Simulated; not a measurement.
**Superlattices: Al5InSb5As, Al2InSb2As, AlIn2SbAs2 and AlIn5SbAs5 by DFT and G0W0**

Wanted: a short ladder of methods on each member of a series (Al5InSb5As, Al2InSb2As, AlIn2SbAs2 and AlIn5SbAs5; superlattices).

Program: an electronic-structure code. Level of theory: PBEsol, HSE06 and G0W0, plane waves, PAW. Results are calculated unless marked as measured.

## (1) Starting point

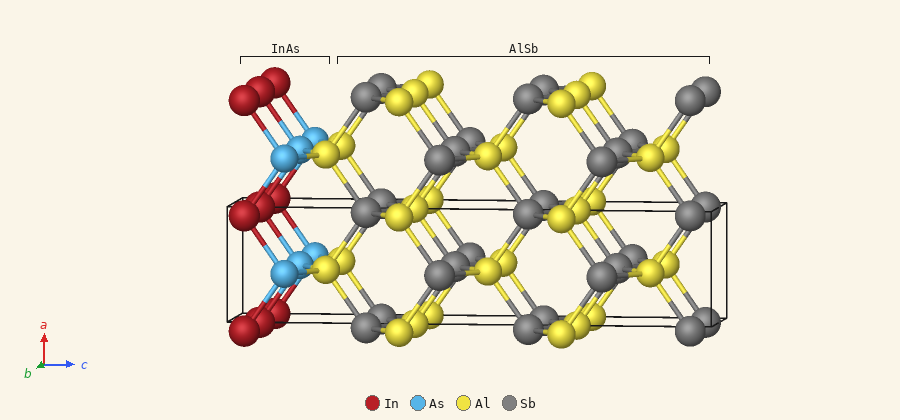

The starting structure, seen from the side, with the c axis across the page (indium red, arsenic blue, aluminium yellow, antimony grey). 2×2×1 cells are drawn. Some periodic images of atoms are drawn too.

The cell holds 12 atoms: 1 In, 1 As, 5 Al and 5 Sb. Its edges and angles: a = 4.352 Å, b = 4.340 Å, c = 18.379 Å, α = 90.0°, β = 90.0°, γ = 90.0°. It derives from InAs. Regions: InAs, 2 atoms (1 In and 1 As); AlSb, 10 atoms (5 Al and 5 Sb). The structure's axis is c.

The structure was relaxed with PBEsol. The runs that relaxed it are not among those shown. Spin-orbit coupling is left out unless a step names it.

## (2) Al5InSb5As, (InAs)1(AlSb)5 along [001]: PBEsol

The cheap functional maps the bands first; the places of the edges decide which points the dearer methods must see.

This step: DFT, PBEsol, plane waves, PAW; PAW set soft_1.

input.yaml reads:

```yaml
crystal:
  lattice:
    - [4.352056183, 0.0, 0.0]
    - [0.0, 4.3397031187, 0.0]
    - [0.0, 0.0, 18.3785229519]
  atoms:
    - { symbol: In, position: [0.0, 0.0, 0.0503056873] }
    - { symbol: As, position: [0.5, 0.0, 0.1330910919] }
    - { symbol: Al, position: [0.5, 0.5, 0.203029881] }
    - { symbol: Sb, position: [0.0, 0.5, 0.2861740372] }
    - { symbol: Al, position: [0.0, 0.0, 0.369987771] }
    - { symbol: Sb, position: [0.5, 0.0, 0.4536652092] }
    - { symbol: Al, position: [0.5, 0.5, 0.5376318396] }
    - { symbol: Sb, position: [0.0, 0.5, 0.6212520614] }
    - { symbol: Al, position: [0.0, 0.0, 0.7052710812] }
    - { symbol: Sb, position: [0.5, 0.0, 0.7889160598] }
    - { symbol: Al, position: [0.5, 0.5, 0.8730585887] }
    - { symbol: Sb, position: [0.0, 0.5, 0.9556344932] }
kpoints:
  mp_grid: { grid: [6, 6, 2] }
  band_path:
    path:
      - [[0.0, 0.0, 0.0], [0.5, 0.0, 0.0], [0.5, 0.5, 0.0], [0.0, 0.5, 0.0], [0.0, 0.0, 0.0], [0.0, 0.0, 0.5], [0.5, 0.0, 0.5], [0.5, 0.5, 0.5], [0.0, 0.5, 0.5], [0.0, 0.0, 0.5]]
      - [[0.5, 0.0, 0.0], [0.5, 0.0, 0.5]]
      - [[0.0, 0.5, 0.0], [0.0, 0.5, 0.5]]
      - [[0.5, 0.5, 0.0], [0.5, 0.5, 0.5]]
    npoints: 10
hamiltonian:
  xc: pbesol
  pseudopotentials: { kind: paw, paw: { folder: soft_1 }, xc_functional: pbe }
scf:
  occupations: { method: fermi_dirac, width: 0.02 }
  n_extra_bands: 8
output:
  eigenvalues: true
  write_density: true
  write_potential: true
  elf: true
  volumetric_format: npy
```

Launch:

```
dft run input.yaml --threads 3 --pin off --max-ram 92160MiB --backend cuda --events-out ev --progress --plain --runs-dir out --devices 1 --max-vram 13GiB
```

Numbers of over 12 decimals in the logs are rounded to 6 here.

The program printed:

```text
scf.n_extra_bands = 8 over 59 filled bands (N_el = 118.0): the run solves 67 bands
GPUs: using 1 of 1 available (devices: 1).
Engine: dft, x86_64-unknown-linux-gnu
Pseudopotentials: kind: paw
Pseudopotential: In, paw, valence charge 13, recommended cutoff 420 eV (normal), soft_1/In.paw
Pseudopotential: As, paw, valence charge 15, recommended cutoff 420 eV (normal), soft_1/As.paw
Pseudopotential: Al, paw, valence charge 3, recommended cutoff 420 eV (normal), soft_1/Al.paw
Pseudopotential: Sb, paw, valence charge 15, recommended cutoff 420 eV (normal), soft_1/Sb.paw
Functional definition: PBEsol
  exchange = pbesol_x
  correlation = pbesol_c
device memory: the entry about to start is reckoned to put 6.2 GiB on a device that reports 51.8 GiB free (of which the cap on the GPU budget leaves the run 13.0 GiB)
GPU FFT provider: cuFFT
GPU libraries: cuBLAS 13.8.2, cuFFT 12.4.0, cuSOLVER 12.3.4
Crystal: 12 atoms, lattice volume = 347.108 Å³
Basis set: ecut = 420 eV, 6789 PW (Γ)
Bands: 67, of which v1, the nominal top of the filled ones, is band 59 counted from 1 (58 counted from 0)
Symmetry: 4 space group operations
Space group: Pmm2 (ITA 25), of the structure as read, at distance tolerance 7.0e-5 Å
k-points: 32 of 72
Non-local potential: In, projectors of the file, l = 0: 2, l = 1: 2, l = 2: 2, l = 3: 1
Non-local potential: As, projectors of the file, l = 0: 2, l = 1: 2, l = 2: 3, l = 3: 1
Non-local potential: Al, projectors of the file, l = 0: 2, l = 1: 2, l = 2: 1
Non-local potential: Sb, projectors of the file, l = 0: 2, l = 1: 2, l = 2: 2, l = 3: 1
PAW form: soft (Blöchl's): semilocal exchange-correlation on the pseudo side does not see the compensation charge
PAW frozen core: In, regenerated for the run's functional, and the local potential with it (the file was generated under x = pbe(κ = 0.804, μ = 0.219515), c = pbe(β = 0.066725))
PAW frozen core: As, regenerated for the run's functional, and the local potential with it (the file was generated under x = pbe(κ = 0.804, μ = 0.219515), c = pbe(β = 0.066725))
PAW frozen core: Al, regenerated for the run's functional, and the local potential with it (the file was generated under x = pbe(κ = 0.804, μ = 0.219515), c = pbe(β = 0.066725))
PAW frozen core: Sb, regenerated for the run's functional, and the local potential with it (the file was generated under x = pbe(κ = 0.804, μ = 0.219515), c = pbe(β = 0.066725))
PAW one-centre angular grid: In, 590 points (default); XC on 64 Gauss nodes
PAW one-centre angular grid: As, 590 points (default); XC on 64 Gauss nodes
PAW one-centre angular grid: Al, 110 points (default); XC on 64 Gauss nodes
PAW one-centre angular grid: Sb, 590 points (default); XC on 64 Gauss nodes
[...]
preconditioner: auto → Resta (q_TF=auto, 2.279 Å⁻¹)  ε∞=4.1  [insulator: Δε(μ)=1.037 eV  Ē_g=8.637 eV  σ=0.020 eV  W_gap=1.00  n_scr=76 (ndim 8)  ℏωp=15.2 eV  f_vac=0.000  D(μ)=0.00/eV (n_scr^D=0)  ε∞_Penn≈4.1]
SCF iter   2: F=—  HF=-45003.876670 eV  |F-HF|=—  |Δ(HF+E_count)|=   4.27e-1  Δρ=1.66e-2  dr2=9.86e-1  ethr=2.81e-3  ⟨swp⟩=2.5  Hψ=2707  notcnv=0  defer=65
SCF iter   3: F=—  HF=-45003.712059 eV  |F-HF|=—  |Δ(HF+E_count)|=   1.65e-1  Δρ=4.08e-3  dr2=4.64e-1  ethr=8.35e-4  ⟨swp⟩=3.0  Hψ=2927  notcnv=0  defer=82
SCF iter   4: F=—  HF=-45003.663666 eV  |F-HF|=—  |Δ(HF+E_count)|=   4.84e-2  Δρ=1.15e-3  dr2=7.99e-3  ethr=3.93e-4  ⟨swp⟩=3.0  Hψ=2891  notcnv=0  defer=83
SCF iter   5: F=—  HF=-45003.668575 eV  |F-HF|=—  |Δ(HF+E_count)|=   4.91e-3  Δρ=4.03e-4  dr2=9.30e-4  ethr=6.77e-6  ⟨swp⟩=2.1  Hψ=4227  notcnv=0  defer=83
SCF iter   6: F=—  HF=-45003.669354 eV  |F-HF|=—  |Δ(HF+E_count)|=   7.79e-4  Δρ=1.17e-4  dr2=1.38e-4  ethr=7.88e-7  ⟨swp⟩=2.1  Hψ=3972  notcnv=0  defer=81
SCF iter   7: F=—  HF=-45003.669090 eV  |F-HF|=—  |Δ(HF+E_count)|=   2.64e-4  Δρ=5.02e-5  dr2=1.04e-5  ethr=1.17e-7  ⟨swp⟩=2.0  Hψ=3951  notcnv=0  defer=81
SCF iter   8: F=—  HF=-45003.669589 eV  |F-HF|=—  |Δ(HF+E_count)|=   4.98e-4  Δρ=1.35e-5  dr2=1.47e-6  ethr=8.79e-9  ⟨swp⟩=2.0  Hψ=3993  notcnv=0  defer=81
SCF iter   9: F=—  HF=-45003.669589 eV  |F-HF|=—  |Δ(HF+E_count)|=   6.30e-7  Δρ=4.16e-6  dr2=3.87e-7  ethr=1.25e-9  ⟨swp⟩=2.0  Hψ=2664  notcnv=0  defer=81
SCF iter  10: F=-45003.669589 eV  HF=-45003.669589 eV  |F-HF|=2.78e-9  |Δ(HF+E_count)|=   1.98e-8  Δρ=1.73e-6  dr2=3.97e-8  ethr=8.47e-11  ⟨swp⟩=10.2  Hψ=7007  notcnv=0
SCF 1 converged in 10 iterations: F = -45003.669589 eV  dr2 = 3.97e-8
[...]
device memory: the entry about to start is reckoned to put 5.2 GiB on a device that reports 56.0 GiB free (of which the cap on the GPU budget leaves the run 13.0 GiB)
NSCF: frozen V_eff on 124 k-points
SCF converged after 10 iterations
Free energy (F): -45003.669589 eV
Harris-Foulkes:  -45003.669589 eV  (|F-HF|=2.78e-9)
Internal energy: -45003.669589 eV  (E = F + TS)
E sigma→0 (E₀):  -45003.669589 eV
Fermi energy:    6.854308 eV
--- Per-component energies (eV) ---
  E_band       = -1362.529052
  E_kinetic    = 1247.101757
  E_local      = -14324.810794  (includes V_loc(G=0)·N_el)
  E_nonlocal   = 1953.956341
  E_hartree    = 6370.325016
  E_xc         = -881.988009
  E_vxc        = -754.974205  (∫ρ·V_xc dr)
  E_paw        = -30748.695290  (= ΣΔE_a)
  E_vpaw       = -2224.457328  (= ΣTr[D̂ρ^β])
  E_aug_tail   = 0.000773  (compensation charges beyond the density's cutoff)
  E_ewald      = -8622.516690
  E_core_change = 2.957304  (= ΣΔE_core)
  E_smearing   = -0.000000  (= −TS)
  E_closure    = 0.000000  (closes the sum)
  Σ components = -45003.669589   (vs F -45003.669589, Δ=0.00e0)
--- Band table (eV; the first three rows and the last of 32) ---
  k-point 0: bands = [... 55 lower, 5.7495, 6.2845, 6.3492, 6.4488, 7.2687, 7.5744, 7.6603, 7.7761, ... 4 higher]
  k-point 1: bands = [... 55 lower, 6.0262, 6.0425, 6.1088, 6.2987, 7.4118, 7.5364, 7.8667, 7.9724, ... 4 higher]
  k-point 2: bands = [... 55 lower, 5.6201, 5.7194, 5.8184, 6.2644, 7.7507, 8.0605, 8.1895, 8.3857, ... 4 higher]
  k-point 31: bands = [... 55 lower, 3.9773, 3.9858, 4.0172, 4.0790, 7.9453, 7.9590, 7.9645, 8.0550, ... 4 higher]
```

Elapsed: 15 s, on 1 × NVIDIA H100 80GB HBM3 (shared by 6 runs) with 3 threads of AMD EPYC 7R13 (Zen 3), shared host; peak memory 1.3 GiB; 22 s of CPU time.

In the SCF lines HF is the Harris–Foulkes energy and dr2 the Hartree energy of the density residual, in eV; the loop may stop once dr2 is under the threshold and the program's other checks hold. Hψ counts applications of the Hamiltonian.

This step gave:

```yaml
filled_bands: 59
gap: 0.8199 eV
valence_top_at: Γ
conduction_bottom_at: Γ
least_direct_gap: 0.8199 eV
```

The gap is direct, at Γ.

The electronic bands at the labelled points (eV, zero at the top of the highest nominally filled band):

```tsv
point	band 56	band 57	band 58	band 59	band 60	band 61	band 62	band 63
Γ	-0.70	-0.16	-0.10	0.00	0.82	1.13	1.21	1.33
X	-1.02	-0.99	-0.98	-0.41	1.16	1.67	1.70	1.79
S	-2.32	-2.32	-2.24	-2.23	1.04	1.15	1.21	1.52
Y	-1.04	-1.02	-1.01	-0.98	1.19	1.66	1.69	1.82
Γ	-0.70	-0.16	-0.10	0.00	0.82	1.13	1.21	1.33
Z	-0.42	-0.41	-0.34	-0.15	0.96	1.09	1.42	1.52
U	-0.99	-0.98	-0.97	-0.41	0.91	1.19	1.89	2.31
R	-2.47	-2.46	-2.43	-2.37	1.50	1.51	1.52	1.61
T	-1.01	-1.00	-0.98	-0.97	0.83	1.28	2.11	2.28
Z	-0.42	-0.41	-0.34	-0.15	0.96	1.09	1.42	1.52
jump to X	-1.02	-0.99	-0.98	-0.41	1.16	1.67	1.70	1.79
U	-0.99	-0.98	-0.97	-0.41	0.91	1.19	1.89	2.31
jump to Y	-1.04	-1.02	-1.01	-0.98	1.19	1.66	1.69	1.82
T	-1.01	-1.00	-0.98	-0.97	0.83	1.28	2.11	2.28
jump to S	-2.32	-2.32	-2.24	-2.23	1.04	1.15	1.21	1.52
R	-2.47	-2.46	-2.43	-2.37	1.50	1.51	1.52	1.61
```

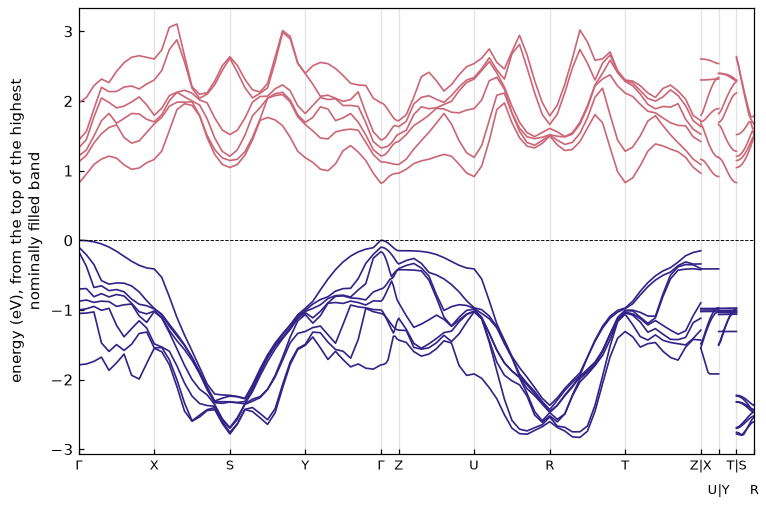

Electronic bands along the path; lines of filled and empty bands in two colours.

## (3) Al5InSb5As, (InAs)1(AlSb)5 along [001]: G0W0

G0W0 replaces the xc potential by the self-energy, built once from these orbitals. Only a window of levels is corrected, while the sums run over the empty bands that the input names. This step takes PAW set soft_1 files.

This step: G0W0 on PBEsol, plane waves, PAW; PAW set soft_1.

input.yaml, the sections that differ from step 2:

```yaml
kpoints:
  mp_grid: { grid: [4, 4, 2] }
scf:
  occupations: { method: fixed }
gw:
  n_empty_bands: 1447
  ecut_chi: 150.0
  qp_bands: [v4, c4]
  qp_kpoints: band_edges
  screening: { model: contour_deformation }
# crystal, hamiltonian: as in step 2
# output: removed
```

The program printed:

```text
GPUs: using 1 of 1 available (devices: 1).
[...]
GPU FFT provider: cuFFT
GPU libraries: cuBLAS 13.8.2, cuFFT 12.4.0, cuSOLVER 12.3.4
Crystal: 12 atoms, lattice volume = 347.108 Å³
Basis set: ecut = 420 eV, 6789 PW (Γ)
Bands: 71, of which v1, the nominal top of the filled ones, is band 59 counted from 1 (58 counted from 0)
Symmetry: 4 space group operations
[...]
k-points: 18 of 32
[...]
GPU buffer pool allocated for 112500 grid points (all kernels)
[...]
SCF iter   1: F=—  HF=-45004.096500 eV  |F-HF|=—  |Δ(HF+E_count)|=         —  Δρ=2.81e-2  dr2=3.40e0  ethr=3.10e-3  ⟨swp⟩=5.0  Hψ=4321  notcnv=0  defer=142
[...]
SCF iter  10: F=-45003.444554 eV  HF=-45003.444554 eV  |F-HF|=2.50e-8  |Δ(HF+E_count)|=   1.21e-7  Δρ=2.29e-6  dr2=3.35e-8  ethr=8.47e-11  ⟨swp⟩=12.6  Hψ=5720  notcnv=0
SCF 1 converged in 10 iterations: F = -45003.444554 eV  dr2 = 3.35e-8
[...]
NSCF: frozen V_eff on 18 k-points
[...]
G₀W₀ screening: q 1/18
[... further progress lines ...]
SCF converged after 10 iterations
Free energy (F): -45003.444554 eV
[...]
Internal energy: -45003.444554 eV  (E = F + TS)
E sigma→0 (E₀):  -45003.444554 eV
Fermi energy:    6.459082 eV
[...]
--- Band table (eV; the first three rows and the last of 18) ---
  k-point 0: bands = [... 55 lower, 5.7572, 6.2922, 6.3593, 6.4591, 7.2750, 7.5771, 7.6641, 7.7797, ... 8 higher]
  k-point 1: bands = [... 55 lower, 6.0345, 6.0536, 6.1169, 6.3088, 7.4161, 7.5396, 7.8706, 7.9765, ... 8 higher]
  k-point 2: bands = [... 55 lower, 5.6588, 5.6679, 5.7621, 6.1473, 7.7402, 8.0352, 8.2114, 8.3871, ... 8 higher]
  k-point 17: bands = [... 55 lower, 3.9835, 3.9900, 4.0213, 4.0853, 7.9479, 7.9622, 7.9695, 8.0624, ... 8 higher]
--- G₀W₀: contour deformation, 7 samples at zero and on the imaginary axis and 1 off it, 32 q-points, 1447 empty bands' worth ---
  eigenvalues of the whole cell's RPA ε∞ on this k-mesh (on a slab, of 1 + 4πα/V) = 13.8074, 17.9595, 18.5713; static W/v taken at q = 0 is 0.050552
  gw.qp_kpoints: band_edges: 12 of 18 stored k-points solved, in 1 pass; an edge of the gap read off the rows below is read off those points alone
    valence top: of the k-points left out ik 8 came nearest to being solved in a further pass, in band 59 (counted from 1, as in the quasiparticle table): it holds the edge there only if its correction is more favourable than any solved in that band by at least 0.964 eV; those differ by 0.059 eV
    conduction bottom: of the k-points left out ik 11 came nearest to being solved in a further pass, in band 60 (counted from 1, as in the quasiparticle table): it holds the edge there only if its correction is more favourable than any solved in that band by at least 0.681 eV; those differ by 0.116 eV
    ik  band        ε_KS         Σx   Σc(E_QP)       V_xc       Z   E_QP_lin       E_QP  E_QP is
     0    56      5.7572   -14.2247     1.0036   -12.7022  0.7528     5.2310     5.2384  root
     0    57      6.2922   -14.1455     0.4183   -13.2533  0.7636     5.8138     5.8182  root
     0    58      6.3593   -14.7790     0.7742   -13.4854  0.7604     5.8335     5.8398  root
     0    59      6.4591   -14.7009     0.7260   -13.4690  0.7618     5.9473     5.9533  root
     0    60      7.2750    -8.6264    -3.5446   -12.2910  0.7695     7.3951     7.3949  root
     0    61      7.5771    -6.5606    -3.7256   -10.3506  0.7703     7.6416     7.6415  root
     0    62      7.6641    -6.1798    -3.7456    -9.9687  0.7684     7.7074     7.7074  root
     0    63      7.7797    -6.4873    -3.6898   -10.2340  0.7686     7.8366     7.8365  root
[...]
17    60      7.9479    -5.6660    -3.7160    -9.3934  0.7706     7.9593     7.9593  root
    17    61      7.9622    -5.7584    -3.7148    -9.4847  0.7708     7.9738     7.9738  root
    17    62      7.9695    -6.0159    -3.7039    -9.7277  0.7723     7.9774     7.9774  root
    17    63      8.0624    -7.4849    -3.6850   -11.2140  0.7685     8.1066     8.1065  root
```

Run time: 5.4 min. Hardware: 1 × NVIDIA H100 80GB HBM3 (shared by 6 runs) with 3 threads; peak memory 9.9 GiB; 9.3 min of CPU time.

Numbers from this step:

```
bands summed                                 : 1506
RPA ε∞ on this mesh (eigenvalues)            : 13.81, 17.96, 18.57
plane waves in the screening matrix          : 1457
q-points in the mesh                         : 32
G0W0 gap on the mesh                         : 1.437 eV
k of the valence top                         : 0, 0, 0
k of the conduction bottom                   : 0, -0.5, -0.5
starting gap on the mesh                     : 0.8159 eV
Z at the valence top                         : 0.7618
Z at the conduction bottom                   : 0.7714
least direct G0W0 gap on the computed points : 1.442 eV
```

The gap on the mesh goes from 0.82 eV to 1.44 eV, a correction of +0.62 eV. Between the two edge states, bare exchange in place of the xc potential would open the gap by 4.88 eV, and correlation takes back 4.26 eV.

## (4) Al5InSb5As, (InAs)1(AlSb)5 along [001]: HSE06

The screened hybrid is the usual rung above semilocal functionals: a quarter of exact exchange, cut off beyond a few ångström.

This step: DFT, HSE06, plane waves, PAW; PAW set soft_1.

input.yaml: that of step 3 with these lines changed.

```diff
@@ -20,12 +20,20 @@
   mp_grid: { grid: [4, 4, 2] }
+  band_path:
+    path:
+      - [0.0, 0.0, 0.0]
+      - [0.5, 0.0, 0.0]
+      - [0.5, 0.5, 0.0]
+      - [0.0, 0.5, 0.0]
+      - [0.0, 0.0, 0.5]
+      - [0.5, 0.0, 0.5]
+      - [0.5, 0.5, 0.5]
+      - [0.0, 0.5, 0.5]
+    npoints: 1
 hamiltonian:
-  xc: pbesol
-  pseudopotentials: { kind: paw, paw: { folder: soft_1 }, xc_functional: pbe }
+  xc: hse06
+  pseudopotentials: { kind: paw, paw: { folder: soft_1 } }
 scf:
   occupations: { method: fixed }
-gw:
-  n_empty_bands: 1447
-  ecut_chi: 150.0
-  qp_bands: [v4, c4]
-  qp_kpoints: band_edges
-  screening: { model: contour_deformation }
+  n_extra_bands: 8
+output:
+  eigenvalues: true
```

The program printed:

```text
[...]
GPUs: using 1 of 1 available (devices: 1).
[...]
davidson cushion auto → on  (no smearing: the cushion is to keep the highest requested band from converging to the state above it; pin scf.eigensolver.cushion to override)
[...]
GPU FFT provider: cuFFT
GPU libraries: cuBLAS 13.8.2, cuFFT 12.4.0, cuSOLVER 12.3.4
Crystal: 12 atoms, lattice volume = 347.108 Å³
Basis set: ecut = 420 eV, 6789 PW (Γ)
Bands: 67, of which v1, the nominal top of the filled ones, is band 59 counted from 1 (58 counted from 0)
Symmetry: 4 space group operations
[...]
k-points: 18 of 32
[...]
GPU buffer pool allocated for 112500 grid points (all kernels)
[...]
SCF iter   1: F=—  HF=-45566.478253 eV  |F-HF|=—  |Δ(HF+E_count)|=         —  Δρ=2.78e-2  dr2=3.30e0  ethr=1.00e-1  ⟨swp⟩=5.1  Hψ=3665  notcnv=0
[...]
hybrid outer 2: dexx = +2.918e-6 eV, tail = 1.07e-7 eV, Δε = 2.41e-3 eV (about 1.14e-4 eV left of the loop's levels)
[...]
hybrid SCF converged: 2 outer / 13 inner (+11 warm-up), last move |dexx| = 2.92e-6 eV, tail = 1.07e-7 eV
Stability not checked: this state was not tested for a lower state beside it, because the functional holds exact exchange (a hybrid, or Hartree-Fock), whose exchange loop this test does not read (fock_operator; see scf.lower_state_search)
Free energy (F): -45595.737071 eV
Frozen-core exchange: fock
[...]
Internal energy: -45595.737071 eV  (E = F + TS)
E sigma→0 (E₀):  -45595.737071 eV
Fermi energy:    6.206074 eV
[...]
--- Band table (eV; the first three rows and the last of 18) ---
  k-point 0: bands = [... 55 lower, 5.4636, 6.0589, 6.0922, 6.2061, 7.7097, 7.9983, 8.0642, 8.1597, ... 4 higher]
  k-point 1: bands = [... 55 lower, 5.7524, 5.7634, 5.8477, 6.0557, 7.7941, 7.9187, 8.2672, 8.3809, ... 4 higher]
  k-point 2: bands = [... 55 lower, 5.3382, 5.3769, 5.4856, 5.8596, 8.1790, 8.4548, 8.6818, 8.8184, ... 4 higher]
  k-point 17: bands = [... 55 lower, 3.5375, 3.5500, 3.5819, 3.6530, 8.3515, 8.3545, 8.3646, 8.4569, ... 4 higher]
```

Elapsed: 91 s, on 1 × NVIDIA H100 80GB HBM3 (shared by 6 runs) with 3 threads; peak memory 2.1 GiB; 2.8 min of CPU time.

Numbers from this step:

| Property | Result |
| --- | --- |
| gap | 1.504 eV |
| valence top at | Γ |
| conduction bottom at | Γ |
| least direct gap | 1.504 eV |
| exact-exchange fraction | 0.25 |

The gap stands +0.68 eV against PBEsol.

(Continued in part 2 of 3.)

[Paths, hosts, dates, memory and timing lines, banners, echoed tables and standing remarks are left out of the program output.]

[Logs are printed without paths, hosts, clocks, repeated set-up lines and the standing remarks that a program may print on its own settings, such as how far it seeks lower states.]

[Runs of the session that timed out or met a known fault of the program may be left out.]

[Cells called generated may have been cut or substituted from an entry of the Crystallography Open Database or the Materials Project.]

[Hosts, paths, dates, database ids (printed as entryN), source tags and the programs' standing remarks are cut or masked in the printed files.]
